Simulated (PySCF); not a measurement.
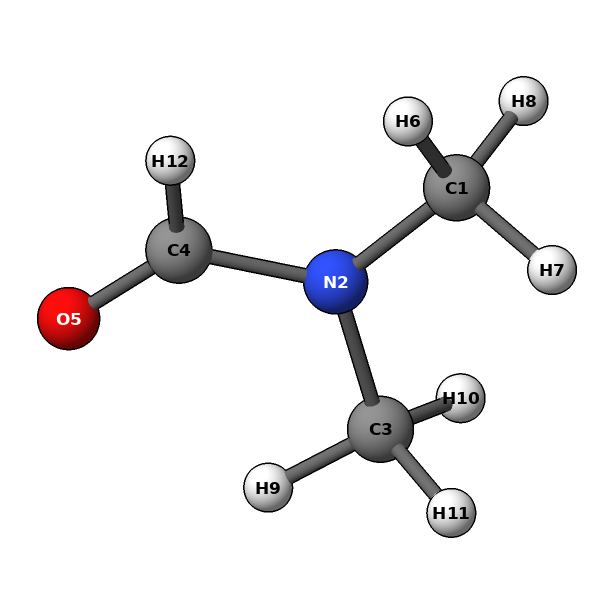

The questions are on isotropic NMR shieldings of the H atoms. Geometry: a frame of a GFN2-xTB molecular-dynamics simulation, not a minimum. Level of theory: GIAO PBE0/pcSseg-1 NMR shielding, non-relativistic, gas phase (PySCF 2.14.0).

> Which H atom is the most shielded (lowest chemical shift)?

H11 (28.85 ppm).

> Which H atom is the least shielded (highest chemical shift)?

H12 (24.40 ppm).

> How wide is the range of H shifts?

4.45 ppm.

Give the isotropic NMR shieldings of the H atoms atom by atom.

| atom | σ (ppm) |
| --- | --- |
| H6 | 27.80 |
| H7 | 28.41 |
| H8 | 28.42 |
| H9 | 26.75 |
| H10 | 28.79 |
| H11 | 28.85 |
| H12 | 24.40 |

Timing: the PBE0/pcSseg-1 NMR shielding run behind this (12 atoms in its input) took 26 s of wall time on one thread (processor not recorded).
